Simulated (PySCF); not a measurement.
**Atomic calculation, with input and output: Ac³⁺**

- system: Ac³⁺, configuration 1s2 2s2 2p6 3s2 3p6 3d10 4s2 4p6 4d10 4f14 5s2 5p6 5d10 6s2 6p6, multiplicity 1.
- method: unrestricted B3LYP, cc-pVDZ-X2C, spin-free X2C-1e, Gaussian nucleus (PySCF)

**Input file**
```python
from pyscf import gto, scf, dft, mp, cc
import basis_set_exchange as bse
mol = gto.M(atom="Ac 0 0 0", charge=3, spin=0, symmetry="D2h",
            basis=gto.basis.parse(bse.get_basis("cc-pVDZ-X2C", elements=["Ac"], fmt="nwchem")),
            nucmod="G")
mf = dft.UKS(mol, xc="B3LYP").sfx2c1e()
mf.irrep_nelec = {'Ag': (12, 12), 'B1g': (3, 3), 'B2g': (3, 3), 'B3g': (3, 3), 'Au': (1, 1), 'B1u': (7, 7), 'B2u': (7, 7), 'B3u': (7, 7)}
mf.kernel()
```

The script is an equivalent of what the driver set up; the driver started from orbitals of its own, so the log can be shorter than this script's would be, and it computed the properties (radii, ⟨L²⟩, response) afterwards. It held the occupations shell by shell, which the script's counts by irreducible representation don't always enforce.

**The program's output (extracts)**
```
damping factor = 0
level_shift factor = 0
DIIS = <class 'pyscf.scf.diis.CDIIS'>
diis_start_cycle = 1
diis_space = 10
diis_damp = 0
SCF conv_tol = 1e-09
SCF conv_tol_grad = None
number electrons alpha = 43  beta = 43
XC functionals = B3LYP
    P. J. Stephens, F. J. Devlin, C. F. Chabalowski, and M. J. Frisch.,  J. Phys. Chem. 98, 11623 (1994)
cycle= 1 E= -25707.4779963298  delta_E= -0.00506  |g|= 0.0153  |ddm|= 0.109
cycle= 2 E= -25707.478045234  delta_E= -4.89e-05  |g|= 0.00615  |ddm|= 0.0114
cycle= 3 E= -25707.4780543437  delta_E= -9.11e-06  |g|= 0.00123  |ddm|= 0.00374
cycle= 4 E= -25707.4780545844  delta_E= -2.41e-07  |g|= 9.13e-06  |ddm|= 0.000471
cycle= 5 E= -25707.4780545844  delta_E= -5.09e-11  |g|= 4.05e-07  |ddm|= 7.84e-06
converged SCF energy = -25707.4780545844  <S^2> = -7.1054274e-15  2S+1 = 1
```

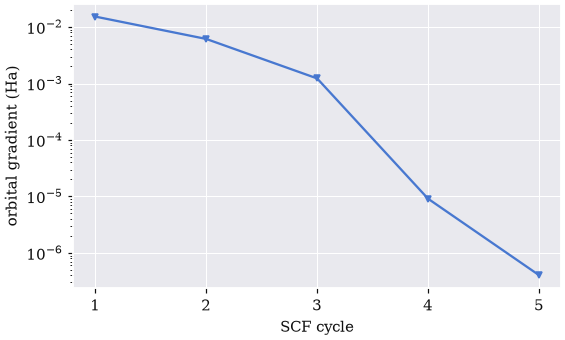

Convergence: orbital gradient against the SCF cycle. The residual falls at every step. It goes from 0.015 to 4.0×10⁻⁷ in 5 steps.

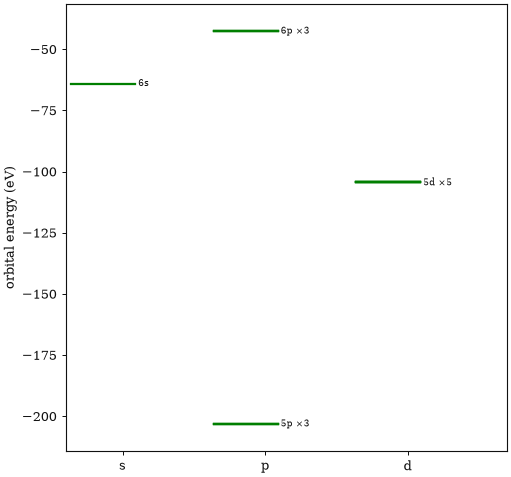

Orbital energies of the mean field, from the top down to −203.2 eV, by angular momentum; ×n counts the orbitals under one label. The highest filled orbital is 6p at −42.6 eV, the lowest empty one d at −20.1 eV.

**Summary**

- outcome: converged
- total energy: −25707.4781 hartree
- SCF iterations: 5
- hardware: 1 CPU thread, shared host
- CPU time: 6.1 s (integrals apart)
